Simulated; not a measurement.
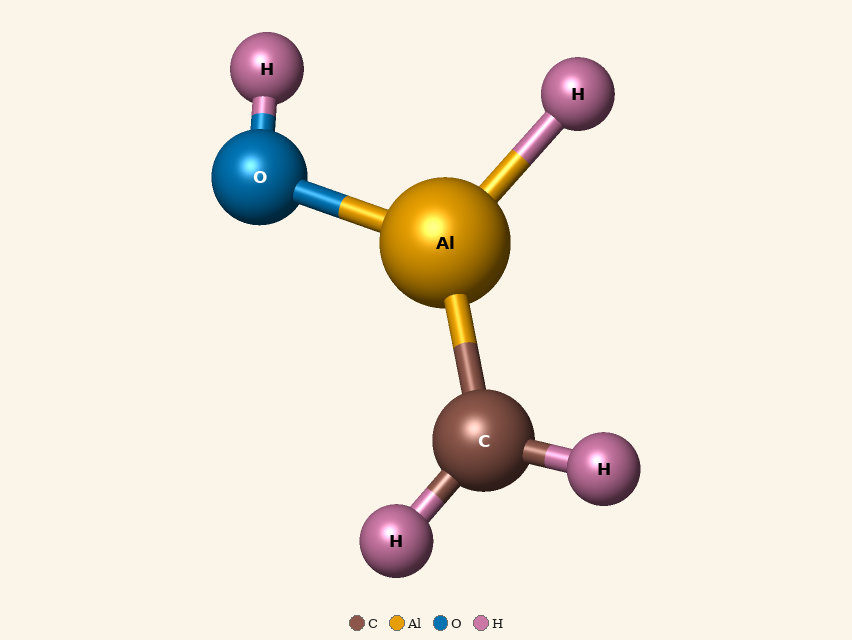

Simulated data, not a measurement (program: the program).

Charge −1, singlet.

**Count the atoms of each element.**

CH₄AlO⁻, 7 atoms: 1 carbon, 4 hydrogen, 1 aluminium and 1 oxygen.

**Which point group does it belong to?**

Cs.

**How many bonds of each kind are drawn?**

2 C–H, 1 C–Al, 1 Al–O, 1 Al–H, 1 O–H. Sticks follow a distance rule.

**How many atoms are distinct by symmetry?**

7: 1 C, 1 Al, 1 O, 1 H, 1 H, 1 H, 1 H.

Timing: the PBE0-D4/def2-TZVPD run behind this (7 atoms in its input) took 18 s (wall time) on 2 threads of Arm Neoverse V2. The host was shared, so the time is rough. The program was a development build.
